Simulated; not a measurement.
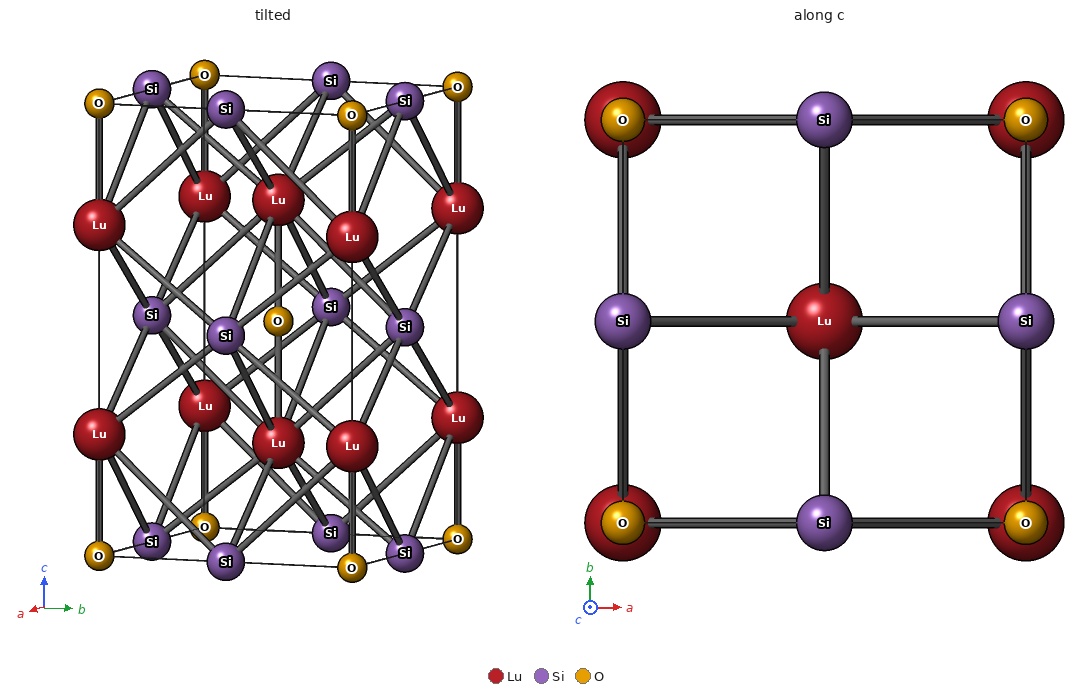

The figure gives a ball-and-stick picture of the atoms, viewed slightly off an axis and along the c axis. The edges of the conventional unit cell are marked. Cell: a = 4.78 Å, b = 4.78 Å, c = 7.94 Å, α = 90.00°, β = 90.00°, γ = 90.00°.

Provenance: a structure type filled with these elements by a generator (whether the compound takes this form wasn't checked). Earlier steps of the study may have refined or changed the cell and positions. It was run through an electronic-structure code as a DFT input.

Q: Caption:

A: The formula is Lu$_{2}$Si$_{2}$O. Its lattice is body-centred tetragonal, its space group I4/mmm (No. 139). In the cell are 4 Lu, 4 Si, 2 O, which makes 2 formula units. The coordination shell of Lu holds eight Si and one O (about 3.0 to 3.2 Å to Si, 2.1 Å to O). The coordination shell of Si holds eight Lu in a distorted cubic arrangement at about 3.0 to 3.2 Å. Around each O lie two Lu in a linear arrangement at about 2.1 Å. The bonds build a three-dimensional framework.

Electronic-structure method: DFT PBE, scalar-relativistic, plane waves, PAW. Parameters: plane waves up to 420 eV, k-points about 0.15 Å⁻¹ apart, Gaussian smearing of 0.1 eV, no spin polarisation.

Q: What does the calculation say: metal or gapped?

A: A metal: bands cross the Fermi level.

Q: How charged are the atoms, by the Bader scheme?

A: Lu +1.45 e; Si -0.78 e; O -1.35 e.

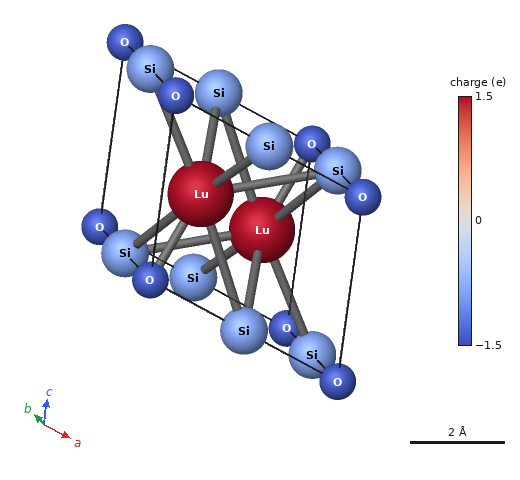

The atoms coloured by those charges. The run's cell of 5 atoms is drawn in a reduced setting, so axes and origin can differ from the first picture.

Q: Is this an equilibrium geometry for the method given?

A: Yes. All forces vanish to within 0.01 eV/Å. The pressure is 0.0 GPa, close to zero.

Time and hardware: the PBE single point behind this (5 atoms in its input) took 2.5 min of wall time on one thread of Arm Neoverse V2, with a peak memory of 0.94 GiB. Command: `dft run input.yaml --threads 1 --pin off --max-ram 2560MiB --backend cpu --events-out ev --progress --plain --runs-dir out`. The host was shared with other jobs. The program was a development build.
